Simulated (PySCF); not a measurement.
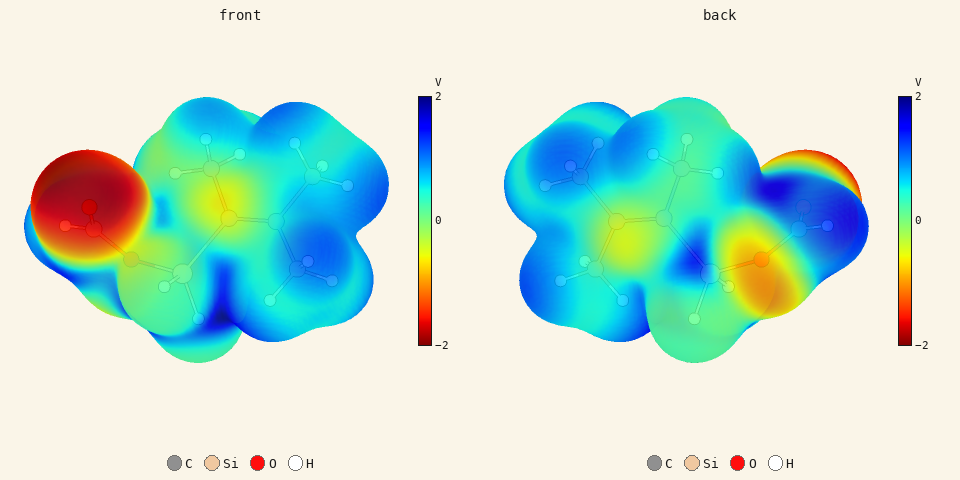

*C6H12O2Si (SMILES CC(C)=C(C)[SiH2]OC=O). The electrostatic potential painted on the density surface at 0.004 e/bohr³, seen from the front and from behind; the colour scale runs from red (negative) to blue (positive).*

Geometry: GFN2-xTB.

The calculation used PBE0/pcSseg-1, SCF density, gas phase, non-relativistic (PySCF 2.14.0).

```json
{"atom": "C", "x (Å)": "-2.1113", "y (Å)": "-1.2093", "z (Å)": "-0.1569"}
{"atom": "C", "x (Å)": "-1.3528", "y (Å)": "0.0731", "z (Å)": "-0.0302"}
{"atom": "C", "x (Å)": "-2.1865", "y (Å)": "1.3114", "z (Å)": "-0.1982"}
{"atom": "C", "x (Å)": "-0.0375", "y (Å)": "0.1382", "z (Å)": "0.2215"}
{"atom": "C", "x (Å)": "0.6313", "y (Å)": "1.4850", "z (Å)": "0.3424"}
{"atom": "Si", "x (Å)": "1.0293", "y (Å)": "-1.4033", "z (Å)": "0.4039"}
{"atom": "O", "x (Å)": "2.5536", "y (Å)": "-0.9597", "z (Å)": "0.9488"}
{"atom": "C", "x (Å)": "3.4926", "y (Å)": "-0.4262", "z (Å)": "0.2178"}
{"atom": "O", "x (Å)": "3.4314", "y (Å)": "-0.1891", "z (Å)": "-0.9515"}
{"atom": "H", "x (Å)": "-2.9090", "y (Å)": "-1.2394", "z (Å)": "0.5856"}
{"atom": "H", "x (Å)": "-1.4713", "y (Å)": "-2.0737", "z (Å)": "-0.0177"}
{"atom": "H", "x (Å)": "-2.5771", "y (Å)": "-1.2706", "z (Å)": "-1.1403"}
{"atom": "H", "x (Å)": "-3.2082", "y (Å)": "1.0586", "z (Å)": "-0.4684"}
{"atom": "H", "x (Å)": "-2.2077", "y (Å)": "1.8893", "z (Å)": "0.7263"}
{"atom": "H", "x (Å)": "-1.7681", "y (Å)": "1.9541", "z (Å)": "-0.9718"}
{"atom": "H", "x (Å)": "1.6503", "y (Å)": "1.3925", "z (Å)": "0.7072"}
{"atom": "H", "x (Å)": "0.0829", "y (Å)": "2.1309", "z (Å)": "1.0274"}
{"atom": "H", "x (Å)": "0.6691", "y (Å)": "1.9812", "z (Å)": "-0.6280"}
{"atom": "H", "x (Å)": "0.6967", "y (Å)": "-2.2557", "z (Å)": "1.5442"}
{"atom": "H", "x (Å)": "1.1920", "y (Å)": "-2.1565", "z (Å)": "-0.8376"}
{"atom": "H", "x (Å)": "4.3914", "y (Å)": "-0.2139", "z (Å)": "0.8298"}
```

Question: Describe the electrostatic potential map.

Answer: The most negative region (about −1.9 V) lies over O9, the most positive (about +1.7 V) over Si6. O9 is a likely acceptor of a hydrogen bond.

The PBE0/pcSseg-1 NMR shielding run behind this (21 atoms in its input) took 1.7 min of wall time on one thread of Arm Neoverse N1, with a peak memory of 1 GiB. The host was shared with other jobs, which can slow a run.
